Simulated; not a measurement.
**Pd(111) / 6.0 Å vacuum / Pt(111): current against voltage**

Do two unlike metals across vacuum rectify? Test case: Pd(111) / 6.0 Å vacuum / Pt(111).

Calculated with an electronic-structure code; plane-wave DFT, PBE, PAW files; density and current solved under bias between two reservoirs (Landauer), atoms on ideal sites; PAW set soft_1, in the first sound run; inputs show where later runs differ.

**1. Starting point**

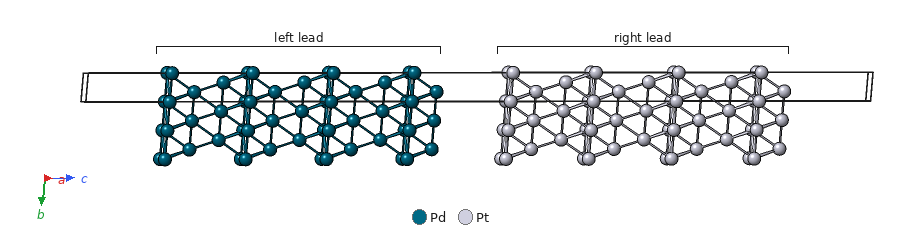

The cell as given, from the side, with the c axis across the page (palladium blue, platinum light grey). 1×3×1 cells are drawn. Some periodic images of atoms are drawn too.

The cell holds 22 atoms: 11 Pd and 11 Pt. Cell: a = 2.751 Å, b = 2.751 Å, c = 65.474 Å, α = 90.0°, β = 90.0°, γ = 120.0°. It derives from Pd and Pt. Regions: left lead, 11 atoms (11 Pd); right lead, 11 atoms (11 Pt). Vacuum lies along c.

**2. Current against voltage**

The density is solved on a 8×8 mesh with one point along the slab's normal, since vacuum closes the cell; the transmission takes a finer 18×18 mesh, because tunnelling weighs small parts of the zone. The current is taken at 300 K, and the energy step of 0.036 eV resolves that Fermi function; the density is filled with the wider smearing of 0.1 eV, which the coarser mesh needs. The outer part of each lead acts as a reservoir. Both signs of the bias are run because the two electrodes differ.

Contents of input.yaml:

```yaml
crystal:
  lattice:
    - [2.7505039575, 0.0, 0.0]
    - [-1.3752519787, 2.3820063004, 0.0]
    - [0.0, 0.0, 65.4743699728]
  atoms:
    - { symbol: Pd, position: [0.0, 0.0, 0.1069120635] }
    - { symbol: Pd, position: [0.3333333333, 0.6666666667, 0.141212158] }
    - { symbol: Pd, position: [0.6666666667, 0.3333333333, 0.1755122525] }
    - { symbol: Pd, position: [0.0, 0.0, 0.209812347] }
    - { symbol: Pd, position: [0.3333333333, 0.6666666667, 0.2441124415] }
    - { symbol: Pd, position: [0.6666666667, 0.3333333333, 0.278412536] }
    - { symbol: Pd, position: [0.0, 0.0, 0.3127126305] }
    - { symbol: Pd, position: [0.3333333333, 0.6666666667, 0.347012725] }
    - { symbol: Pd, position: [0.6666666667, 0.3333333333, 0.3813128195] }
    - { symbol: Pd, position: [0.0, 0.0, 0.415612914] }
    - { symbol: Pd, position: [0.3333333333, 0.6666666667, 0.4499130085] }
    - { symbol: Pt, position: [0.0, 0.0, 0.54155192] }
    - { symbol: Pt, position: [0.3333333333, 0.6666666667, 0.5767055217] }
    - { symbol: Pt, position: [0.6666666667, 0.3333333333, 0.6118591233] }
    - { symbol: Pt, position: [0.0, 0.0, 0.647012725] }
    - { symbol: Pt, position: [0.3333333333, 0.6666666667, 0.6821663266] }
    - { symbol: Pt, position: [0.6666666667, 0.3333333333, 0.7173199283] }
    - { symbol: Pt, position: [0.0, 0.0, 0.7524735299] }
    - { symbol: Pt, position: [0.3333333333, 0.6666666667, 0.7876271316] }
    - { symbol: Pt, position: [0.6666666667, 0.3333333333, 0.8227807332] }
    - { symbol: Pt, position: [0.0, 0.0, 0.8579343349] }
    - { symbol: Pt, position: [0.3333333333, 0.6666666667, 0.8930879365] }
kpoints:
  mp_grid: { grid: [8, 8, 1] }
hamiltonian:
  xc: pbe
  pseudopotentials: { kind: paw, paw: { folder: soft_1 } }
scf:
  occupations: { method: fermi_dirac, width: 0.1 }
  max_iter: 80
output:
  current_voltage:
    leads: [[4, 5], [15, 16]]
    bias: [0.5, -0.5, 1.0, -1.0]
    kmesh: [18, 18]
    de: 0.036
    electrode_ends: [10, 11]
  write_potential: true
  write_density: true
  volumetric_format: npy
  elf: true
```

Launch:

```console
dft run input.yaml --threads 4 --pin off --max-ram 15360MiB --backend cpu --events-out ev --progress --plain --runs-dir out
```

Numbers of over 12 decimals in the logs are rounded to 6 here.

Output:

```text
Engine: dft, aarch64-unknown-linux-gnu
Pseudopotentials: kind: paw
Pseudopotential: Pd, paw, valence charge 18, recommended cutoff 420 eV (normal), soft_1/Pd.paw
Pseudopotential: Pt, paw, valence charge 18, recommended cutoff 420 eV (normal), soft_1/Pt.paw
Functional definition: PBE
  parameter kappa = 0.804
  parameter beta = 0.066725
  exchange = pbe_x(kappa = kappa, mu = beta*pi^2/3)
  correlation = pbe_c(beta = beta)
Crystal: 22 atoms, lattice volume = 428.970 Å³
Basis set: ecut = 420 eV, 8373 PW (Γ)
Bands: 238, of which v1, the nominal top of the filled ones, is band 198 counted from 1 (197 counted from 0)
Symmetry: 6 space group operations
Space group: P3m1 (ITA 156), of the structure as read, at distance tolerance 7.5e-5 Å
k-points: 10 of 64 (time reversal used)
Non-local potential: Pd, projectors of the file, l = 0: 2, l = 1: 2, l = 2: 2, l = 3: 1
Non-local potential: Pt, projectors of the file, l = 0: 3, l = 1: 2, l = 2: 2, l = 3: 1
PAW form: soft (Blöchl's): semilocal exchange-correlation on the pseudo side does not see the compensation charge
PAW one-centre angular grid: Pd, 590 points (default); XC on 64 Gauss nodes
PAW one-centre angular grid: Pt, 590 points (default); XC on 64 Gauss nodes
Initial wavefunctions: pseudopotential atomic-orbital guess
Functional: x = pbe(κ = 0.804, μ = 0.219515), c = pbe(β = 0.066725)
SCF iter   1: F=—  HF=-214500.046439 eV  |F-HF|=—  |Δ(HF+E_count)|=         —  Δρ=1.72e-1  dr2=1.19e4  ethr=3.10e-3  ⟨swp⟩=6.2  Hψ=8818  notcnv=0  defer=42
preconditioner: auto → LDOS  [metal: Δε(μ)=0.013 eV  Ē_g=8.039 eV  σ=0.100 eV  W_gap=0.03  n_scr=122 (ndim 8)  ℏωp=26.6 eV  f_vac=0.219  D(μ)=23.81/eV (n_scr^D=288)  β→1.0]
SCF iter   2: F=—  HF=-214491.800119 eV  |F-HF|=—  |Δ(HF+E_count)|=    8.25e0  Δρ=1.59e-1  dr2=2.14e3  ethr=3.10e-3  ⟨swp⟩=3.3  Hψ=6015  notcnv=0  defer=161
SCF iter   3: F=—  HF=-214472.209326 eV  |F-HF|=—  |Δ(HF+E_count)|=    1.96e1  Δρ=3.70e-2  dr2=5.95e2  ethr=3.10e-3  ⟨swp⟩=3.3  Hψ=5189  notcnv=0  defer=202
SCF iter   4: F=—  HF=-214471.939828 eV  |F-HF|=—  |Δ(HF+E_count)|=   2.69e-1  Δρ=1.54e-2  dr2=1.28e2  ethr=3.10e-3  ⟨swp⟩=2.0  Hψ=2852  notcnv=0  defer=192
SCF iter   5: F=—  HF=-214471.761513 eV  |F-HF|=—  |Δ(HF+E_count)|=   1.78e-1  Δρ=1.03e-2  dr2=6.96e1  ethr=3.10e-3  ⟨swp⟩=1.3  Hψ=2251  notcnv=0  defer=192
SCF iter   6: F=—  HF=-214471.692691 eV  |F-HF|=—  |Δ(HF+E_count)|=   6.88e-2  Δρ=2.73e-3  dr2=4.05e0  ethr=3.10e-3  ⟨swp⟩=1.5  Hψ=2195  notcnv=0  defer=192
SCF iter   7: F=—  HF=-214471.661837 eV  |F-HF|=—  |Δ(HF+E_count)|=   3.09e-2  Δρ=7.31e-4  dr2=6.31e-2  ethr=1.02e-3  ⟨swp⟩=1.9  Hψ=2861  notcnv=0  defer=192
SCF iter   8: F=—  HF=-214471.656361 eV  |F-HF|=—  |Δ(HF+E_count)|=   5.48e-3  Δρ=4.00e-4  dr2=7.13e-2  ethr=1.59e-5  ⟨swp⟩=2.1  Hψ=3057  notcnv=0  defer=192
SCF iter   9: F=—  HF=-214471.656342 eV  |F-HF|=—  |Δ(HF+E_count)|=   1.85e-5  Δρ=1.55e-4  dr2=4.43e-3  ethr=1.59e-5  ⟨swp⟩=1.4  Hψ=2248  notcnv=0  defer=192
SCF iter  10: F=—  HF=-214471.656261 eV  |F-HF|=—  |Δ(HF+E_count)|=   8.12e-5  Δρ=8.23e-5  dr2=1.43e-3  ethr=1.12e-6  ⟨swp⟩=1.6  Hψ=2826  notcnv=0  defer=192
SCF iter  11: F=—  HF=-214471.656258 eV  |F-HF|=—  |Δ(HF+E_count)|=   3.26e-6  Δρ=2.75e-5  dr2=7.29e-5  ethr=3.62e-7  ⟨swp⟩=1.1  Hψ=2328  notcnv=0  defer=192
SCF iter  12: F=—  HF=-214471.656649 eV  |F-HF|=—  |Δ(HF+E_count)|=   3.92e-4  Δρ=7.44e-6  dr2=2.59e-6  ethr=1.84e-8  ⟨swp⟩=1.2  Hψ=2425  notcnv=0  defer=192
SCF iter  13: F=—  HF=-214471.656649 eV  |F-HF|=—  |Δ(HF+E_count)|=   1.92e-7  Δρ=3.22e-6  dr2=8.95e-7  ethr=6.55e-10  ⟨swp⟩=2.0  Hψ=3014  notcnv=0  defer=192
SCF iter  14: F=—  HF=-214471.656649 eV  |F-HF|=—  |Δ(HF+E_count)|=   1.16e-9  Δρ=1.53e-6  dr2=2.96e-7  ethr=2.26e-10  ⟨swp⟩=1.1  Hψ=2193  notcnv=0  defer=192
SCF iter  15: F=-214471.656649 eV  HF=-214471.656649 eV  |F-HF|=7.67e-8  |Δ(HF+E_count)|=  8.73e-10  Δρ=8.02e-7  dr2=7.63e-8  ethr=2.53e-11  ⟨swp⟩=11.8  Hψ=8601  notcnv=0
SCF 1 converged in 15 iterations: F = -214471.656649 eV  dr2 = 7.63e-8
  greatest PAW one-centre occupation: 1.000 electrons in one spin orbital (limit 2), on the Pt atom at site 13 (counted from 0), in its partial waves of l = 0
bias +0 V, iteration  1: dr2 1.97e-1 eV, mean Fermi level 15.2021 eV
bias +0 V, iteration  2: dr2 2.48e-2 eV, mean Fermi level 15.1998 eV
bias +0 V, iteration  3: dr2 9.88e-3 eV, mean Fermi level 15.2043 eV
bias +0 V, iteration  4: dr2 1.08e-3 eV, mean Fermi level 15.2024 eV
bias +0 V, iteration  5: dr2 5.74e-4 eV, mean Fermi level 15.2027 eV
bias +0 V, iteration  6: dr2 2.34e-5 eV, mean Fermi level 15.2027 eV
bias +0 V, iteration  7: dr2 1.05e-5 eV, mean Fermi level 15.2027 eV
bias +0 V, iteration  8: dr2 6.06e-7 eV, mean Fermi level 15.2026 eV
bias +0 V, iteration  9: dr2 4.07e-7 eV, mean Fermi level 15.2027 eV
bias +0 V, iteration 10: dr2 4.52e-7 eV, mean Fermi level 15.2027 eV
bias +0 V, iteration 11: dr2 8.36e-8 eV, mean Fermi level 15.2027 eV
bias +0.5 V, iteration  1: dr2 2.18e3 eV, mean Fermi level 15.2314 eV
bias +0.5 V, iteration  2: dr2 6.12e2 eV, mean Fermi level 15.1998 eV
bias +0.5 V, iteration  3: dr2 2.13e2 eV, mean Fermi level 15.2102 eV
bias +0.5 V, iteration  4: dr2 3.86e-1 eV, mean Fermi level 15.2090 eV
bias +0.5 V, iteration  5: dr2 3.80e-3 eV, mean Fermi level 15.2061 eV
bias +0.5 V, iteration  6: dr2 1.29e-2 eV, mean Fermi level 15.2049 eV
bias +0.5 V, iteration  7: dr2 1.97e-4 eV, mean Fermi level 15.2050 eV
bias +0.5 V, iteration  8: dr2 2.35e-4 eV, mean Fermi level 15.2049 eV
bias +0.5 V, iteration  9: dr2 2.01e-6 eV, mean Fermi level 15.2049 eV
bias +0.5 V, iteration 10: dr2 6.69e-7 eV, mean Fermi level 15.2049 eV
bias +0.5 V, iteration 11: dr2 4.90e-7 eV, mean Fermi level 15.2049 eV
bias +0.5 V, iteration 12: dr2 7.57e-8 eV, mean Fermi level 15.2049 eV
bias -0.5 V, iteration  1: dr2 1.49e-3 eV, mean Fermi level 15.2005 eV
bias -0.5 V, iteration  2: dr2 1.33e-4 eV, mean Fermi level 15.2006 eV
bias -0.5 V, iteration  3: dr2 1.43e-5 eV, mean Fermi level 15.2010 eV
bias -0.5 V, iteration  4: dr2 4.57e-6 eV, mean Fermi level 15.2010 eV
bias -0.5 V, iteration  5: dr2 4.88e-7 eV, mean Fermi level 15.2010 eV
bias -0.5 V, iteration  6: dr2 1.89e-7 eV, mean Fermi level 15.2010 eV
bias -0.5 V, iteration  7: dr2 3.67e-8 eV, mean Fermi level 15.2010 eV
bias +1 V, iteration  1: dr2 1.94e-3 eV, mean Fermi level 15.2060 eV
bias +1 V, iteration  2: dr2 3.14e-3 eV, mean Fermi level 15.2073 eV
bias +1 V, iteration  3: dr2 6.67e-4 eV, mean Fermi level 15.2072 eV
bias +1 V, iteration  4: dr2 5.12e-4 eV, mean Fermi level 15.2073 eV
bias +1 V, iteration  5: dr2 5.04e-5 eV, mean Fermi level 15.2074 eV
bias +1 V, iteration  6: dr2 7.29e-5 eV, mean Fermi level 15.2075 eV
bias +1 V, iteration  7: dr2 5.50e-6 eV, mean Fermi level 15.2075 eV
bias +1 V, iteration  8: dr2 7.23e-7 eV, mean Fermi level 15.2075 eV
bias +1 V, iteration  9: dr2 3.11e-7 eV, mean Fermi level 15.2075 eV
bias +1 V, iteration 10: dr2 3.16e-7 eV, mean Fermi level 15.2075 eV
[...]
bias -1 V, iteration  3: dr2 1.19e-3 eV, mean Fermi level 15.1974 eV
bias -1 V, iteration  4: dr2 1.19e-3 eV, mean Fermi level 15.1973 eV
bias -1 V, iteration  5: dr2 4.80e-5 eV, mean Fermi level 15.1972 eV
bias -1 V, iteration  6: dr2 1.30e-5 eV, mean Fermi level 15.1971 eV
bias -1 V, iteration  7: dr2 2.85e-4 eV, mean Fermi level 15.1974 eV
bias -1 V, iteration  8: dr2 8.81e-5 eV, mean Fermi level 15.1975 eV
bias -1 V, iteration  9: dr2 2.13e-5 eV, mean Fermi level 15.1974 eV
bias -1 V, iteration 10: dr2 3.14e-6 eV, mean Fermi level 15.1973 eV
bias -1 V, iteration 11: dr2 7.19e-7 eV, mean Fermi level 15.1973 eV
bias -1 V, iteration 12: dr2 8.13e-7 eV, mean Fermi level 15.1972 eV
bias -1 V, iteration 13: dr2 1.99e-7 eV, mean Fermi level 15.1972 eV
bias -1 V, iteration 14: dr2 2.74e-8 eV, mean Fermi level 15.1972 eV
transmission: 137 of 1369 steps passed
transmission: 276 of 1369 steps passed
[...]
transmission: 1369 of 1369 steps passed
WARN: The output density's exchange-correlation potential varies sharply where the density is thin. Do not read a vacuum level from v_tot or v_xc, or from such a field of the output density. On a cell that repeats whose density bears no net charge and no dipole along the vacuum's axis use v_es (v_loc + v_h of the components); under efield.dipole_correction with no amplitude use v_es + v_field, which holds any externa [...]
SCF converged after 15 iterations
Free energy (F): -214471.656649 eV
Harris-Foulkes:  -214471.656649 eV  (|F-HF|=7.67e-8)
Internal energy: -214470.321538 eV  (E = F + TS)
E sigma→0 (E₀):  -214470.989094 eV
Entropy (-TS):   -1.335111 eV (-60.687 meV/atom)
Fermi energy:    15.198573 eV
--- Per-component energies (eV) ---
  E_band       = -5422.666100
  E_kinetic    = 11504.458090
  E_local      = -636351.075975  (includes V_loc(G=0)·N_el)
  E_nonlocal   = 6320.921191
  E_hartree    = 313101.115583
  E_xc         = -4079.372832
  E_vxc        = -4912.175111  (∫ρ·V_xc dr)
  E_paw        = -146242.784733  (= ΣΔE_a)
  E_vpaw       = -8187.095771  (= ΣTr[D̂ρ^β])
  E_aug_tail   = 0.015402  (compensation charges beyond the density's cutoff)
  E_ewald      = 241276.401736
  E_smearing   = -1.335111  (= −TS)
  E_closure    = -0.000000  (closes the sum)
  Σ components = -214471.656649   (vs F -214471.656649, Δ=0.00e0)
--- Band table (eV; the first three rows and the last of 10) ---
  k-point 0: bands = [... 194 lower, 14.2284, 14.2284, 14.3534, 14.3534, 14.4534, 14.4534, 14.5521, 14.6596, ... 36 higher]
  k-point 1: bands = [... 194 lower, 14.0975, 14.1222, 14.2171, 14.2636, 14.2676, 14.3730, 14.4752, 14.5654, ... 36 higher]
  k-point 2: bands = [... 194 lower, 14.2354, 14.3068, 14.4037, 14.4160, 14.5274, 14.6644, 14.6910, 14.7366, ... 36 higher]
  k-point 9: bands = [... 194 lower, 15.1375, 15.1516, 15.2182, 15.2339, 19.3237, 19.3261, 19.4954, 19.5184, ... 36 higher]
--- Current–voltage curve ---
  leads      : [4, 5] from 7.00 to 29.46 and [15, 16] from 35.46 to 58.47 Å, reservoirs outside 21.29 and 43.83
  electrodes : end at 29.46 and 35.46 Å
  density    : 263 bands, filled at a thermal energy of 1.000e-1 eV; current at 300 K
  bias (V)   current (A)   every other point   every other energy   edges, levels   drop (V)   electrons moved   misfit (meV)   iterations
        +0      0.0000e0            0.0000e0             0.0000e0        0.0000e0     +0.000            0.00e0           28.0   11
      +0.5     1.8552e-7           1.4484e-7            1.8550e-7       1.9874e-9     +0.499           5.47e-3           28.6   12
      -0.5    -1.6489e-7          -1.4346e-7           -1.6489e-7      4.4228e-11     -0.499          -5.69e-3           28.3   7
        +1     3.9216e-7           3.6027e-7            3.9234e-7       1.2848e-9     +0.998           1.14e-2           29.2   12
        -1    -4.3791e-7          -3.2058e-7           -4.3772e-7      3.5101e-11     -0.997          -1.14e-2           28.5   14
  At 0 V the conductance is 2.9365e-7 S, 4.4820e12 S/m².
```

It took 12 min on 4 threads of Arm Neoverse V2, shared host; peak memory 3.1 GiB.

In the SCF lines HF is the Harris–Foulkes energy and dr2 the Hartree energy of the density residual, in eV; the loop may stop once dr2 is under the threshold and the program's other checks hold. Hψ counts applications of the Hamiltonian.

This step gave:

* free energy: -214471.6566 eV
* energy at zero smearing: -214470.9891 eV
* Fermi energy: 15.20 eV
* conductance at 0 V: 4.48e12 S/m²
* conductance at 0 V per cell: 0.003790 G₀
* current at 0.5 V: 1.86e-7 A
* voltage drop at 0.5 V: 0.4987 V
* current at -0.5 V: -1.65e-7 A
* voltage drop at -0.5 V: -0.4986 V
* current at 1 V: 3.92e-7 A
* voltage drop at 1 V: 0.9977 V
* current at -1 V: -4.38e-7 A
* voltage drop at -1 V: -0.9974 V
* cell area: 6.552 Å²
* I/V at the lowest positive bias, per cell: 0.004789 G₀

Cell area 6.552 Å². Current through one cell, I against bias:

| bias (V) | current through one cell, I (nA) |
| --- | --- |
| -1.000 | -438 |
| -0.500 | -165 |
| 0.000 | 0 |
| 0.500 | 186 |
| 1.000 | 392 |

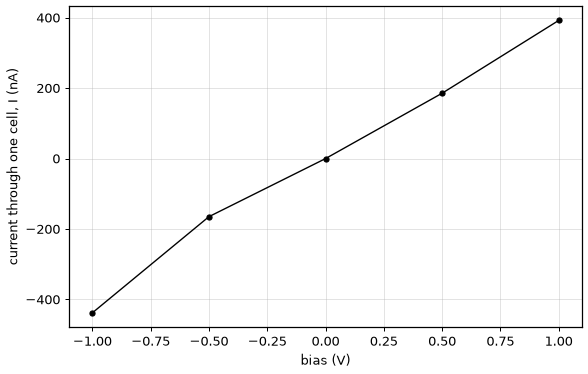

Current through one cell, I against bias.

Curves for up to five of the biases; the window between the two Fermi levels is ±V/2. Table of transmission per spin, zone mean by energy, zero at the mean Fermi level; read off at these points:

```csv
energy (eV),0 V,0.5 V,-0.5 V,1 V,-1 V
-0.70,-,-,-,0.00375,0.00562
-0.60,-,-,-,0.00391,0.00502
-0.50,-,0.00526,0.0107,0.00774,0.00449
-0.40,-,0.00439,0.00614,0.00483,0.00560
-0.30,-,0.00398,0.00483,0.00481,0.00970
-0.22,0.00529,0.00538,0.00447,0.00458,0.00669
-0.20,0.00499,0.00546,0.00438,0.00445,0.00614
-0.10,0.00457,0.00492,0.00415,0.00403,0.00492
0.00,0.00374,0.00463,0.00426,0.00616,0.00501
0.04,0.00374,0.00468,0.00439,0.00696,0.00489
0.10,0.00383,0.00454,0.00417,0.00641,0.00480
0.18,0.00400,0.00431,0.00442,0.00585,0.00503
0.20,0.00404,0.00435,0.00414,0.00581,0.00504
0.30,-,0.00456,0.00435,0.00509,0.00532
0.40,-,0.00491,0.00474,0.00419,0.00536
0.50,-,0.00525,0.00519,0.00426,0.00518
0.60,-,-,-,0.00454,0.00575
0.70,-,-,-,0.00496,0.00635
```

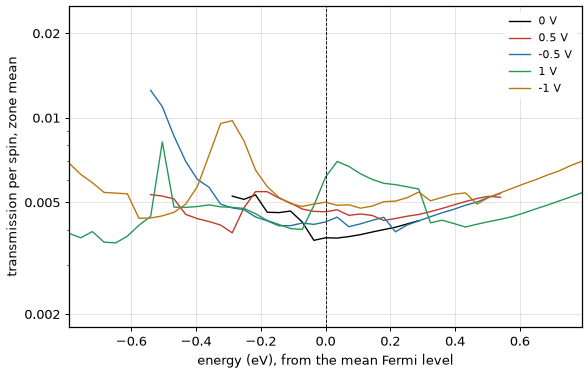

Transmission per spin, zone mean against energy.

The open channels of the leads at 0 V, zone mean by energy, zero at the Fermi level:

```
energy (eV)  channels left  channels right
     -0.288           1.98            1.78
     -0.252           2.13            1.90
     -0.216           2.02            1.97
     -0.180           1.94            1.93
     -0.144           1.83            1.82
     -0.108           1.85            1.88
     -0.072           1.59            1.78
     -0.036           1.43            1.67
      0.000           1.30            1.68
      0.036           1.02            1.59
      0.072           1.04            1.52
      0.108          0.910             1.5
      0.144          0.910            1.30
      0.180          0.818            1.20
      0.216          0.651            1.08
      0.252          0.605            1.08
      0.288          0.485            1.03
```

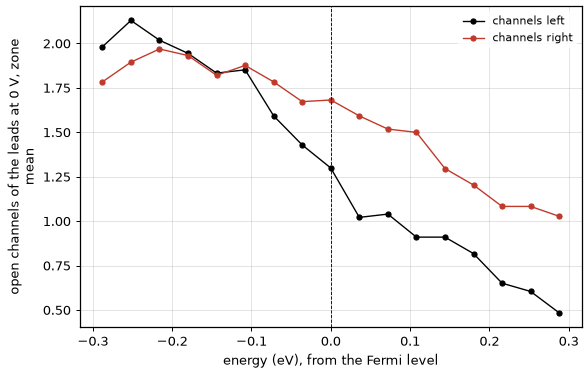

Open channels of the leads at 0 V, zone mean, plotted against energy.

Hartree potential energy less that at 0 V, planar mean against z:

```
z (Å)  0.5 V (eV)  -0.5 V (eV)  1 V (eV)  -1 V (eV)
    0    -0.00304     -0.00416  -0.00162   -0.00444
   10       0.252       -0.251     0.505     -0.505
   20       0.251       -0.251     0.503     -0.505
   30       0.253       -0.253     0.506     -0.506
   40      -0.248        0.249    -0.495      0.495
   50      -0.247        0.248    -0.494      0.494
   60      -0.242        0.239    -0.480      0.477
```

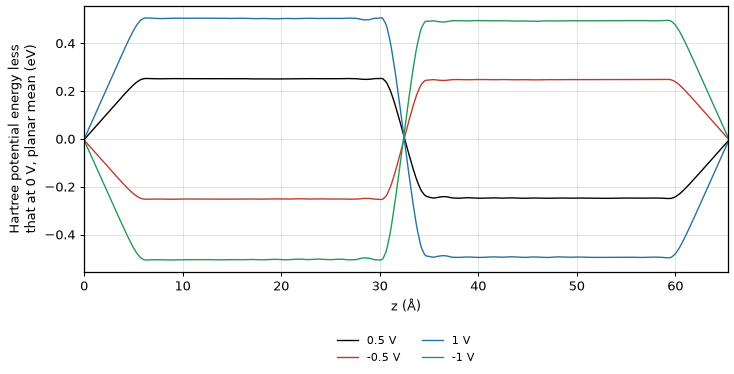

Hartree potential energy less that at 0 V, planar mean, plotted against z.

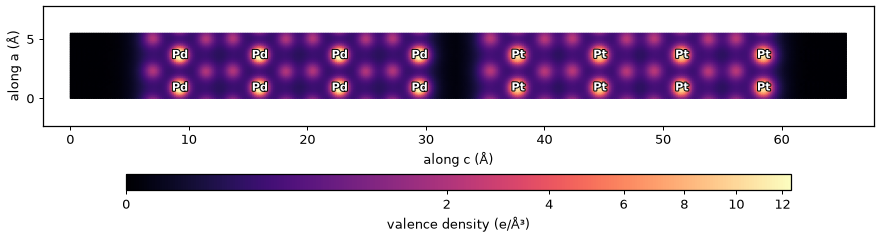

Valence density in the ca plane at fractional y = 0.667, with atoms of Pd and Pt within 0.2 Å of it. It is the smooth field of the valence electrons, not physical close to the nuclei. The colour scale is stretched toward low values.

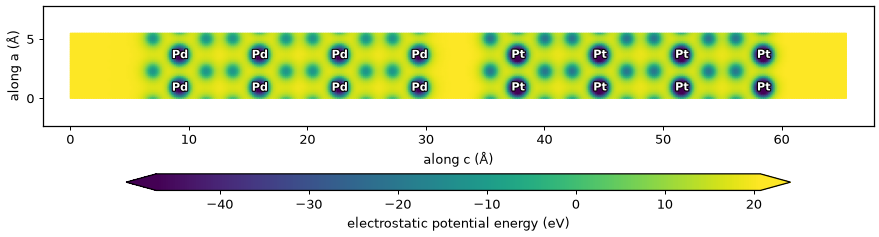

Electrostatic potential energy in the ca plane at fractional y = 0.667, with atoms of Pd and Pt within 0.2 Å of it. With pseudopotentials it is smooth inside the atoms' cores, unlike the true potential.

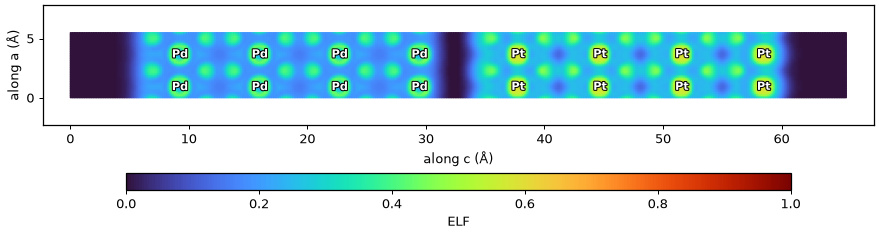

ELF in the ca plane at fractional y = 0.667, with atoms of Pd and Pt within 0.2 Å of it. It is the smooth field of the valence electrons, not physical close to the nuclei.

The biased cycles converged, and the potential of a lead differs from one period to the next by at most 29 meV, within some hundredths of an eV as wanted.

By hand: at 1 V the transmission averages 0.00503 per spin between −V/2 and V/2, so I ≈ G0 T V = 7.748×10⁻⁵ S × 0.00503 × 1 V = 3.9e-7 A, against 3.9e-7 A from the program's sum.

**3. Differences of the sweep**

This step: plane-wave DFT, PBE, PAW files; density and current solved under bias between two reservoirs (Landauer), differences of the sweep; PAW set soft_1.

The dI/dV by differences by bias:

```csv
bias (V),dI/dV by differences (G0 a cell)
-0.750,0.00705
-0.250,0.00426
0.250,0.00479
0.750,0.00533
```

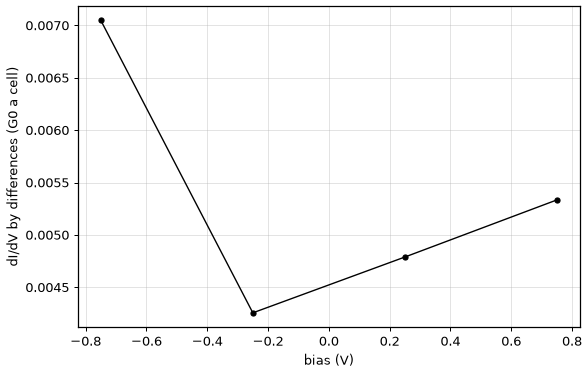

dI/dV by differences, plotted against bias.

Rectification, by row:

```csv
|V| (V),I(+V) / |I(-V)|
0.5,1.125
1,0.8955
```

[end of part 1 of 2]

[Logs are printed without paths, hosts, clocks, repeated set-up lines and the standing remarks that a program may print on its own settings, such as how far it seeks lower states.]

[Hosts, paths, dates, database ids (printed as entryN), source tags and the programs' standing remarks are cut or masked in the printed files.]
